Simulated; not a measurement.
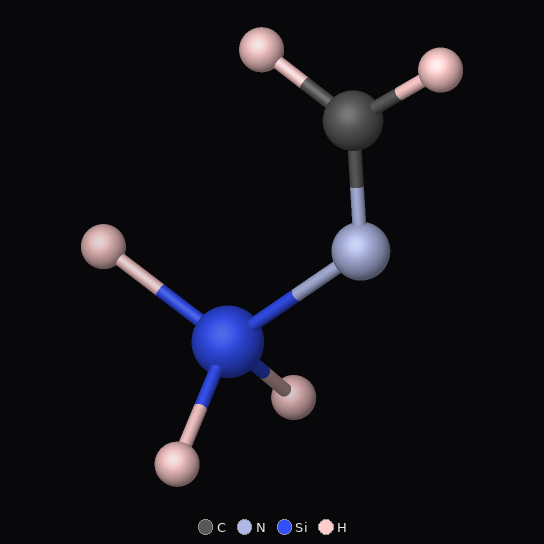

Rendered structure (ball-and-stick style).

Question: Give the formula.

Answer: CH5NSi, 8 atoms: 1 carbon, 5 hydrogen, 1 nitrogen and 1 silicon.

Question: Count the bonded pairs by element.

Answer: 3 Si–H, 2 C–H, 1 C–N, 1 N–Si. Sticks follow a distance rule.

The parts below concern this one geometry. Atoms keep their numbers from picture to picture. The computed structure is the end point of a PBE0-D4/def2-TZVP optimisation. No frequency run is at hand to confirm it as a minimum.

**Shape**

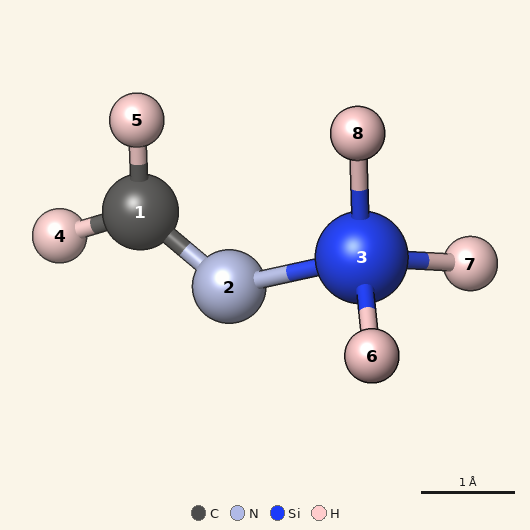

Atoms carry their numbers in the input. No frequency run is at hand to confirm it as a minimum.

Which atoms are bonded, and how long are the bonds?

```json
{"bond": "C1–N2", "length (Å)": "1.257"}
{"bond": "C1–H4", "length (Å)": "1.096"}
{"bond": "C1–H5", "length (Å)": "1.102"}
{"bond": "N2–Si3", "length (Å)": "1.743"}
{"bond": "Si3–H6", "length (Å)": "1.484"}
{"bond": "Si3–H7", "length (Å)": "1.484"}
{"bond": "Si3–H8", "length (Å)": "1.495"}
```

**Electronic properties**

No frequency run is at hand to confirm it as a minimum. Properties computed with RKS PBE0-D4/def2-TZVPP.

Predict the main results.

- HOMO energy (Kohn–Sham orbital): −7.25 eV
- LUMO energy (Kohn–Sham orbital): −0.99 eV
- HOMO–LUMO gap: 6.27 eV
- dispersion correction: −10.2 kJ/mol

**Charges**

The questions are on Mulliken charges. No frequency run is at hand to confirm it as a minimum. Properties computed with RKS PBE0-D4/def2-TZVP.

Question: Which atom carries the highest charge (most positive or least negative)?

Answer: Si3 (0.25 e).

Question: And the lowest?

Answer: N2 (−0.27 e).

Give the Mulliken charges atom by atom.

```tsv
atom	value (e)
C1	−0.11
N2	−0.27
Si3	0.25
H4	0.12
H5	0.10
H6	−0.02
H7	−0.02
H8	−0.05
```

**Dipole moment**

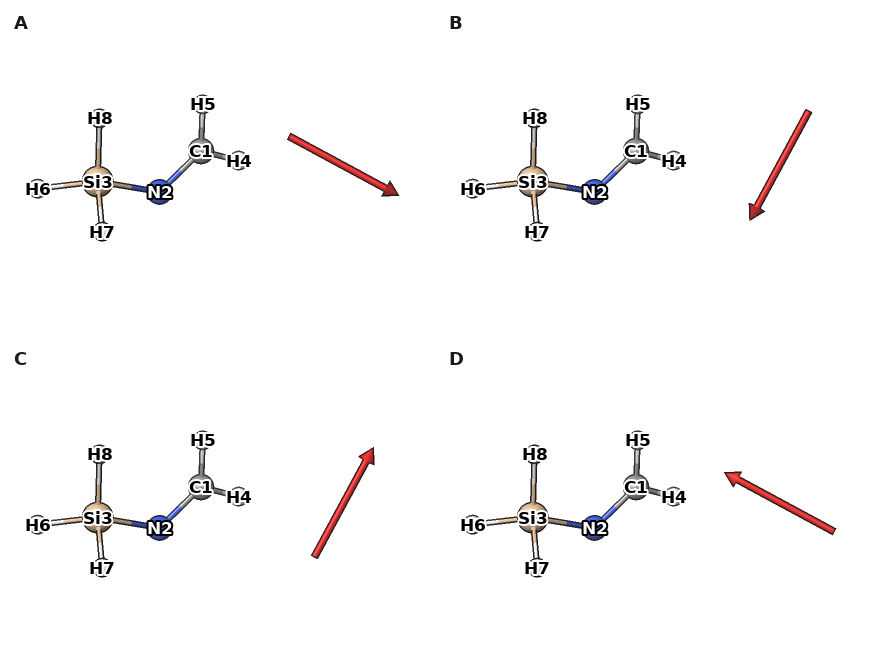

The same molecule four times, each with an arrow. No frequency run is at hand to confirm it as a minimum. Properties computed with RKS PBE0-D4/def2-TZVP.

Question: Which arrow points along the dipole moment, from the negative to the positive end?

Answer: C. The dipole moment is 1.45 D; it points from the side of H6, H7 to the side of H5 (the outermost atoms at the two ends).

Mulliken values depend strongly on the basis set and can even reverse the polarity of a bond.

Wall time of the runs with 8 atoms in the input: PBE0-D4/def2-TZVPP, 0.8 s; PBE0-D4/def2-TZVP, 6.5 s. They ran on 2 threads of AMD EPYC 9R45. Launch command: `dft run in.yaml --threads 2 --pin off --events-out ev --progress --plain --max-ram 4352MiB`. Each time covers all that its run computed. The hosts were shared, and the program was a development build.
